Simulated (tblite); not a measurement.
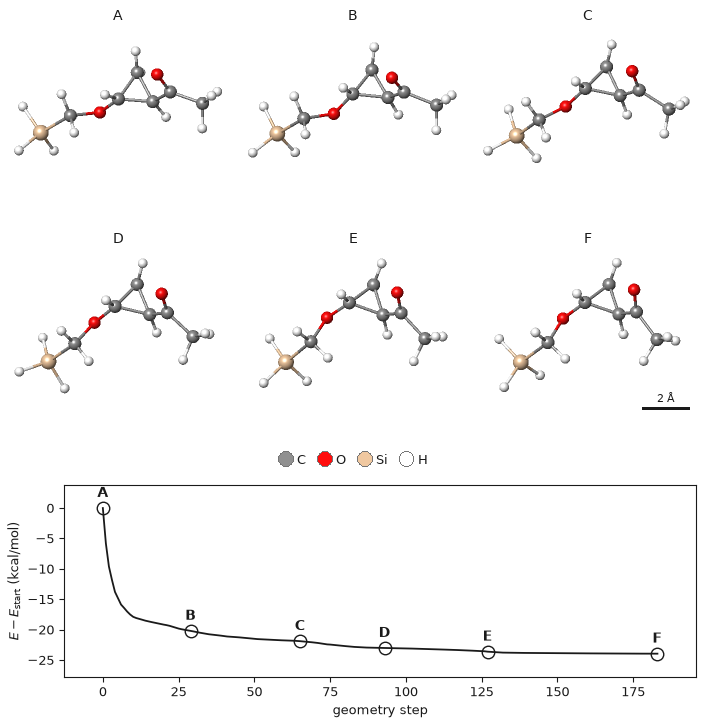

Frames of a relaxation of C6H12O2Si, marked on the history of the run. The picture is a ball-and-stick view, seen at a tilt.

Computed with GFN2-xTB geometry optimisation, gas phase in tblite 0.8.0. 

Describe the path.

After 183 geometry steps the energy has fallen by 23.9 kcal/mol. The atom that moves furthest after the best rigid fit is an H atom (1.29 Å). By element the largest moves are H 1.29 Å, C 0.87 Å, O 0.80 Å, Si 0.54 Å. Among the contacts that change: C–Si 1.848 → 1.906 Å, C–C 1.480 → 1.532 Å, C–C 1.520 → 1.478 Å, C–H 1.129 → 1.088 Å. Bond angles that change, for instance: C–C–C 108.3° → 119.0°, C–C–O 108.8° → 118.9°, C–O–C 104.5° → 113.7°. Among other motions, torsion angles change about C–O by about 60°, C–Si by about 30°. The run took 1.6 s on 1 thread of Arm Neoverse V1, with other jobs on the host. From step 0 to 29: H atoms move most (0.33 Å), energy −20.2 kcal/mol. From step 29 to 65: an H atom moves most (0.48 Å), energy −1.70 kcal/mol. From step 65 to 93: an H atom moves most (0.61 Å), energy −1.14 kcal/mol. From step 93 to 127: an H atom moves most (0.63 Å), energy −0.59 kcal/mol. From step 127 to 183: an H atom moves most (0.39 Å), energy −0.33 kcal/mol.

| step | E − E(0), kcal/mol |
| --- | --- |
| 0 | 0.00 |
| 1 | -5.83 |
| 2 | -9.61 |
| 3 | -11.80 |
| 4 | -13.79 |
| 5 | -14.83 |
| 6 | -15.87 |
| 7 | -16.42 |
| 8 | -17.01 |
| 9 | -17.50 |
| 10 | -17.88 |
| 19 | -19.07 |
| 28 | -20.10 |
| 37 | -20.87 |
| 46 | -21.31 |
| 56 | -21.66 |
| 65 | -21.89 |
| 74 | -22.42 |
| 83 | -22.84 |
| 92 | -23.02 |
| 101 | -23.09 |
| 110 | -23.23 |
| 119 | -23.38 |
| 128 | -23.65 |
| 137 | -23.81 |
| 147 | -23.85 |
| 156 | -23.88 |
| 165 | -23.92 |
| 174 | -23.94 |
| 183 | -23.95 |
